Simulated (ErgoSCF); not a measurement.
# One shape, several levels: InHCl (SMILES [Cl][InH])

Wanted: a comparison of 4 runs (UHF/STO-3G, UHF/3-21G, UBLYP/STO-3G, UHSE(Ergo)/STO-3G) of InHCl. 

The results are computed with ErgoSCF 3.8.

2 further runs of the same task are left out: 1 that didn't finish, 1 set aside as unsound or not needed.

**1. The molecule**

InHCl: 3 atoms, total charge 0, spin state doublet. SMILES: `[Cl][InH]`. The shape is that of a PBE0-D4/def2-TZVP optimisation.

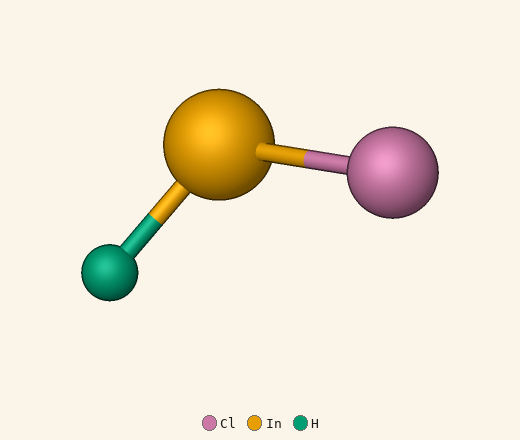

The structure, seen from a chosen angle (chlorine pink, indium amber, hydrogen teal).

**2. A single-point energy at UHF/STO-3G (run 1)**

The input, input.ego:

```
# single point, ClHIn
set_nthreads("env")
molecule_inline Angstrom
Cl    -1.649800     0.396800    -0.867400
In     0.409500     0.542400     0.286100
H      1.229400    -1.003900     0.568100
EOF
spin_polarization = 1
tmpdir = "."
basis = "STO-3G"
scf.max_number_of_iterations = 120
scf.use_diagonalization = 1
scf.output_mulliken_pop = 1
run "HF"
```

The basis set STO-3G is read from a file made from the Basis Set Exchange's data (not shown).

The run is started by

```
$ ergo < input.ego
```

The log of the run:

```text
[...]
INSC SCF_general constructor, number of basis functions: 37
[...]
INSC Energy   1 =      -6342.84395064567
[...]
INDE E_LUMO =          0.16228177556
[...]
INSC Energy  13 =      -6138.07545175576  ( diff      0.000000000002728 )
[...]
RESC CONVERGED after  13 iterations.
RESC FINAL ENERGY:      -6138.07545175576
RESC FINAL <S2> =          0.75552953127
[...]
INSC SCF: dipole_moment_x [atomic units] =       1.33956990
INSC SCF: dipole_moment_y [atomic units] =       0.51099327
INSC SCF: dipole_moment_z [atomic units] =       0.79634512
[...]
```

Wall time 6.6 s (1 thread of Intel Xeon Platinum 8488C (Sapphire Rapids), shared host); peak memory 0.27 GiB.

**3. The energy at UHF/3-21G (run 2)**

The input, input.xyz:

```xyz
3

Cl    -1.649800     0.396800    -0.867400
In     0.409500     0.542400     0.286100
H      1.229400    -1.003900     0.568100
```

The input, run.inp:

```
set_nthreads("env")
molecule "input.xyz"
tmpdir = "."
scf.output_mulliken_pop = 1
basis = "3-21G"
scf.max_number_of_iterations = 120
spin_polarization = 1
scf.use_diagonalization = 1
charge = 0
run "HF"
```

The basis set 3-21G is read from a file made from the Basis Set Exchange's data (not shown).

The run is started by

```
$ ergo < run.inp
```

The log of the run:

```text
[...]
INSC SCF_general constructor, number of basis functions: 46
[...]
INSC Energy   1 =      -5363.43802484626
[...]
INDE E_LUMO =         -0.00594457789
[...]
INSC Energy  19 =      -6172.64696746339  ( diff     -0.000000000043656 )
[...]
RESC CONVERGED after  19 iterations.
RESC FINAL ENERGY:      -6172.64696746339
RESC FINAL <S2> =          0.76205367542
[...]
INSC SCF: dipole_moment_x [atomic units] =       1.39377478
INSC SCF: dipole_moment_y [atomic units] =       0.36061703
INSC SCF: dipole_moment_z [atomic units] =       0.80966859
[...]
```

It took 12 s on 1 thread of Intel Xeon Platinum 8488C (Sapphire Rapids), shared host; peak memory 0.27 GiB.

Run 3 isn't shown in full; the table further down has it.

**4. The energy at UHSE(Ergo)/STO-3G (run 4)**

The input, input.ego:

```
set_nthreads("env")
molecule_inline
Cl    -3.11767016     0.74984333    -1.63914844
In     0.77384285     1.02498745     0.54065064
H      2.32322930    -1.89709606     1.07355341
EOF
scf.use_diagonalization = 1
spin_polarization = 1
scf.output_mulliken_pop = 1
scf.use_diis_always = 1
tmpdir = "."
XC.type = "GC2"
scf.max_number_of_iterations = 60
basis = "STO-3G"
scf.max_no_of_diis_matrices = 15
run "HSE"
```

The basis set STO-3G is read from a file made from the Basis Set Exchange's data (not shown).

The run is started by

```
$ ergo input.ego
```

The log of the run:

```text
[...]
INSC SCF_general constructor, number of basis functions: 37
[...]
INSC Energy   1 =      -6337.58718485058
[...]
INDE E_LUMO =         -0.01431688682
[...]
INSC Energy  12 =      -6140.87748304208  ( diff     -0.000000000017280 )
[...]
RESC CONVERGED after  12 iterations.
RESC FINAL ENERGY:      -6140.87748304208
RESC FINAL <S2> =          0.75239569288
[...]
INSC SCF: dipole_moment_x [atomic units] =       1.10887912
INSC SCF: dipole_moment_y [atomic units] =       0.35183798
INSC SCF: dipole_moment_z [atomic units] =       0.65135147
[...]
```

Wall time 7.2 s (1 thread of Intel Xeon Platinum 8488C (Sapphire Rapids), shared host); peak memory 0.27 GiB.

**5. The series**

| run | level | integration grid | radint | energy (Eh) | dipole moment (D) | ⟨S²⟩ | wall time |
| --- | --- | --- | --- | --- | --- | --- | --- |
| 1 | UHF/STO-3G | – | – | -6138.075452 | 4.17 | 0.756 | 6.6 s |
| 2 | UHF/3-21G | – | – | -6172.646967 | 4.20 | 0.762 | 12 s |
| 3 | UBLYP/STO-3G | Turbo | 1e-11 | -6140.453863 | 2.83 | 0.752 | 6 s |
| 4 | UHSE(Ergo)/STO-3G | GC2 | – | -6140.877483 | 3.39 | 0.752 | 7.2 s |

**6. What came out**

| quantity | value |
| --- | --- |
| run 4: total energy | -6140.87748 Eh |
| run 4: dipole moment | 3.39 D |
| run 4: ⟨S²⟩ | 0.752 |

In words: The dipole moment (its size) runs from 2.83 D (UBLYP/STO-3G) to 4.20 D (UHF/3-21G). The two ends differ in method and basis. Totals of different functionals can't be ranked against each other. In runs 1, 3, 4 the basis is minimal, so the values are rough. In runs 1, 2, 3, 4 relativity is left out where basis or elements ask for it. All runs together took 32 s, the longest 12 s.
